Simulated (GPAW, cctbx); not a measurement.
# Sr₃SbN: does the functional change the density? PBE, LDA and r²SCAN

Sr₃SbN in the cubic space group Pm3̄m, with a = 5.216 Å. The same cell was run with PBE, LDA and r²SCAN in GPAW, and the bars show how far three structure factors of the conventional cell lie from those by PBE. The geometry is the one relaxed with PBE. Core electrons are frozen as in free atoms, for r²SCAN as in those by PBE.

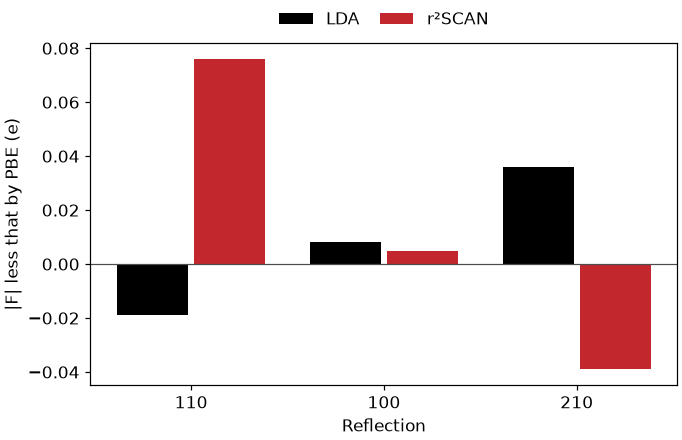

| functional | F(110) (e) | F(100) (e) | F(210) (e) |
| --- | --- | --- | --- |
| PBE | 18.441 | 6.144 | 6.058 |
| LDA | 18.422 | 6.152 | 6.094 |
| r²SCAN | 18.517 | 6.149 | 6.019 |

The largest difference is 0.076 e, by r²SCAN on 110. For comparison, bonding itself changes |F| of 110 by 0.688 e with PBE, so the choice of functional is a small correction to it. The run says nothing on whether this crystal structure is the stable one.

Unless a measurement is named, the values are calculated.

What the underlying runs cost (Sr3SbN), on shared hosts:

| program | run | level | atoms | k-mesh | cutoff | hardware | wall time |
| --- | --- | --- | --- | --- | --- | --- | --- |
| GPAW | SCF and density | PBE | 5 | 5×5×5 | 550 eV | 4 MPI ranks of AMD EPYC 9R14 (Zen 4) | 9 s |
| GPAW | SCF and density | LDA | 5 | 5×5×5 | 550 eV | 4 MPI ranks of AMD EPYC 9R14 (Zen 4) | 8.6 s |
| GPAW | SCF and density | r2SCAN | 5 | 5×5×5 | 550 eV | 4 MPI ranks of AMD EPYC 9R14 (Zen 4) | 48 s |
| cctbx | structure factors | – | – | – | – | 1 thread of AMD EPYC 9R14 (Zen 4) | 0.23 s |

Each time is that of one step. Some steps read the files of earlier runs, which need not all be listed here.
